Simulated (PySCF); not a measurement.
C₃H₁₀O₂Si₂ (SMILES CO[SiH2][SiH]1COC1)

| atom | x (Å) | y (Å) | z (Å) |
| --- | --- | --- | --- |
| C | 3.3342 | 0.4159 | -0.4978 |
| O | 1.9442 | 0.3987 | -0.3904 |
| Si | 1.0319 | -0.3326 | 0.7357 |
| Si | -1.0223 | 0.2742 | -0.0852 |
| C | -2.3874 | -1.0849 | -0.0181 |
| O | -3.0434 | -0.4591 | 1.0905 |
| C | -2.3405 | 0.7810 | 1.2268 |
| H | 3.7846 | 0.8729 | 0.3860 |
| H | 3.6014 | 0.9979 | -1.3801 |
| H | 3.7255 | -0.5983 | -0.6012 |
| H | 1.3381 | -1.7749 | 0.7808 |
| H | 1.3907 | 0.1524 | 2.0813 |
| H | -1.1699 | 1.0923 | -1.3071 |
| H | -3.0705 | -1.1443 | -0.8708 |
| H | -2.0997 | -2.1041 | 0.2545 |
| H | -2.0232 | 0.9100 | 2.2654 |
| H | -3.0006 | 1.6150 | 0.9692 |

Geometry: GFN2-xTB.

These are results of wB97X-D/def2-SVPD, SCF density, gas phase (PySCF), not measurements.

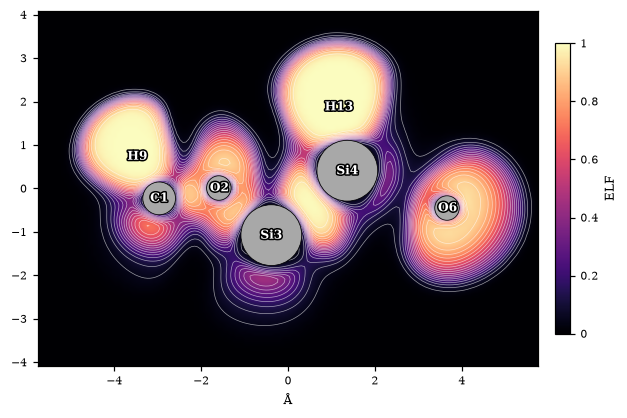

Figure 1. Electron localisation function on the plane of atoms O2, C1 and H9. Grey discs cover the atomic cores.

What does the map show?

Answer. The section cuts through C, O, Si and H sites. C–O (1.39 Å): the ELF peaks at about 0.90 between the atoms (a shared but strongly polarised pair). Si–O (1.62 Å): the ELF peaks at about 0.85 between the atoms, as expected for a short, strongly polar bond. Si–Si (2.29 Å): the ELF peaks at about 1 between the atoms (a shared electron pair). C–H (1.09 Å): the ELF climbs to about 1 towards the hydrogen, as it does in any bond to H (a covalent bond by its length). Si–H (1.48 Å): the ELF climbs to about 1 towards the hydrogen. The ELF also peaks beside O6 and O2, away from the bonds: lone-pair regions.

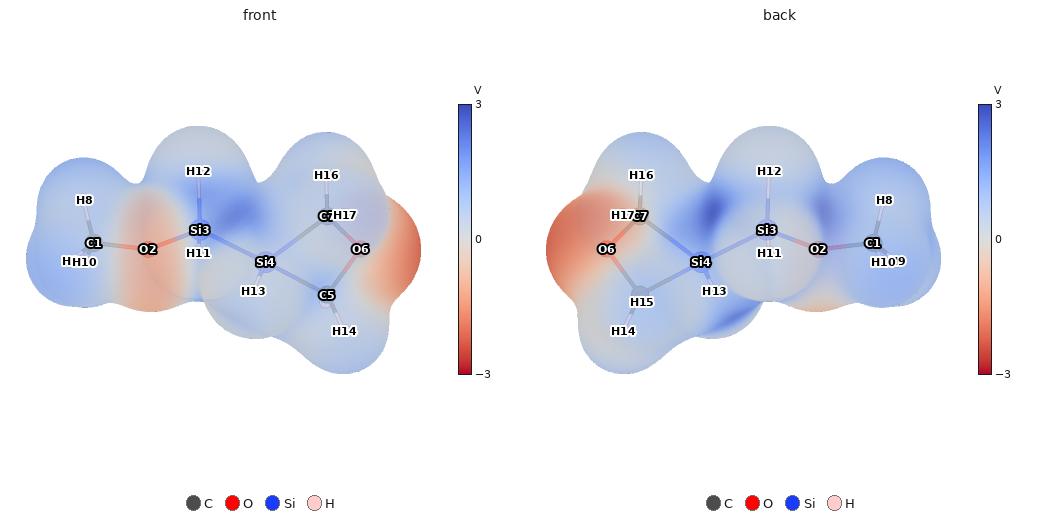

Figure 2. The electrostatic potential painted on the density surface at 0.004 e/bohr³, seen from the front and from behind; red is negative and blue positive.

Where is the surface potential most negative and most positive?

Answer. The most negative region (about −2.1 V) lies over O6, the most positive (about +2.4 V) over Si3. O6 is a likely acceptor of a hydrogen bond.

How polar is the molecule by this calculation?

Answer. Its dipole moment is 3.02 D.

Time and hardware: the TDDFT wB97X-D/def2-SVPD run behind this (17 atoms in its input) needed 35 s on one thread of AMD EPYC 9R45, with a peak memory of 1 GiB. The host was shared with other jobs.
